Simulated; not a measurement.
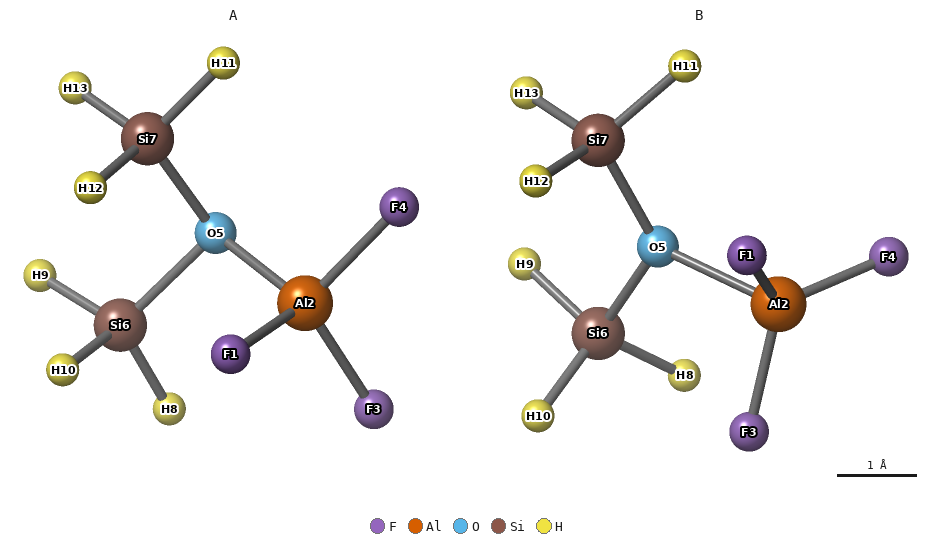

Two geometries of AlSi2H6OF3 (coarse preliminary run), drawn at one scale. One is the start of a relaxation, the other its converged end. Style: ball-and-stick. Shown at a tilt.

Theory: RKS PBE-D4/def2-SVP. (force threshold 0.03 eV/Å; at most 200 steps)

**Which one is relaxed?**

Structure B is the relaxed one. The start comes from a force field. F1 moves most after the best rigid fit: 1.43 Å. By element the largest moves are F 1.43 Å, H 0.90 Å, O 0.54 Å, Si 0.38 Å, Al 0.18 Å. Near-neighbour distances that change, for instance: Si6–Si7 2.775 → 3.149 Å, Al2–F3 1.827 → 1.693 Å, F1–Al2 1.820 → 1.692 Å, Al2–F4 1.802 → 1.674 Å. Among the angles between lasting bonds that change: Si6–O5–Si7 105.4° → 127.3°, F3–Al2–O5 110.2° → 95.4°, F1–Al2–O5 109.9° → 95.6°. Over 16 geometry steps the energy falls by 175.2 kJ/mol. The largest force component goes from 4.8 to 0.023 eV/Å. The forces were under the threshold at step 13 (counted from 0), but the run went on from there. Cost: 34 s on 4 threads of Arm Neoverse V2 (shared host).
